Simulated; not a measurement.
Input file:

```
crystal:
  periodic: [false, false, false]
  atoms:
    - { symbol: C, position_ang: [-0.9536, -1.5438, 2.0106] }
    - { symbol: C, position_ang: [-0.421, -0.5466, 1.056] }
    - { symbol: C, position_ang: [0.0304, 0.2431, 0.2708] }
    - { symbol: Si, position_ang: [0.8803, 1.4609, -0.9308] }
    - { symbol: "N", position_ang: [0.7183, 0.741, -2.4912] }
    - { symbol: H, position_ang: [-1.4572, -2.3243, 1.466] }
    - { symbol: H, position_ang: [-0.2116, -1.8943, 2.6778] }
    - { symbol: H, position_ang: [-1.7385, -1.0044, 2.5993] }
    - { symbol: H, position_ang: [-0.74804, 0.85012, -0.19143] }
    - { symbol: H, position_ang: [2.238, 1.6947, -0.6205] }
    - { symbol: H, position_ang: [1.1892, -0.1453, -2.4215] }
    - { symbol: H, position_ang: [-0.2384, 0.5363, -2.6469] }
basis:
  gaussian: { orbitals: def2-SVP }
hamiltonian:
  xc: r2scan
relax:
  f_tol: 0.02
  max_steps: 50
output:
  orbitals: {}
```

Launched as:

```sh
dft run input.yaml --threads 2 --pin off --max-ram 3072MiB --backend cpu --events-out ev --progress --plain --runs-dir out
```

The fields are those of the relaxed geometry.

Computed with an electronic-structure code, RKS r2SCAN/def2-SVP.

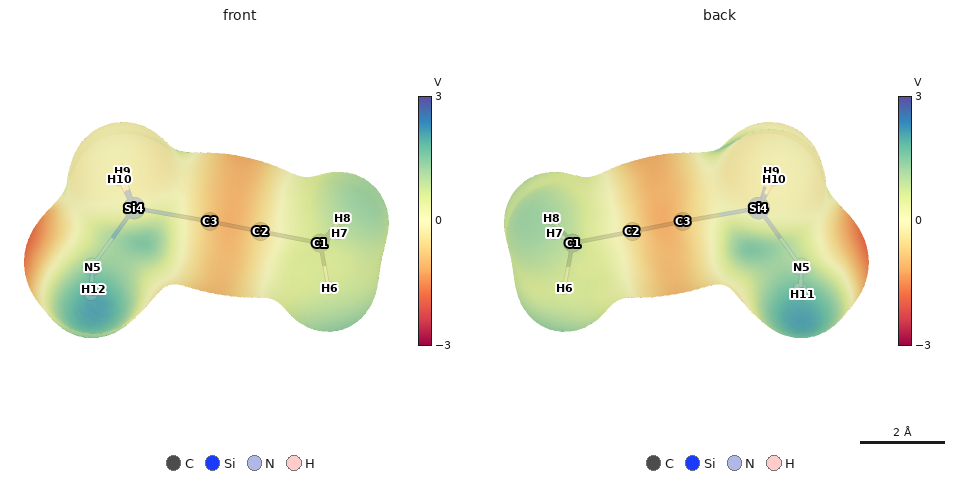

C$_{3}$H$_{7}$NSi. The electrostatic potential painted on the density surface at 0.004 e/bohr³, seen from the front and from behind; the colour scale runs from red (negative) to blue (positive).

Q: Describe the electrostatic potential map.

A: The most negative region (about −1.7 V, or −39 kcal/mol for a unit charge) lies over N5, the most positive (about +2.1 V, or +48 kcal/mol for a unit charge) over H11 and H12. N5 is a likely acceptor of a hydrogen bond.

Run time: the r2SCAN/def2-SVP relaxation behind this (12 atoms in its input) took 73 s of wall time on 2 threads of Arm Neoverse V1, with a peak memory of 0.16 GiB. The host was shared, so the time is rough. The program was a development build.
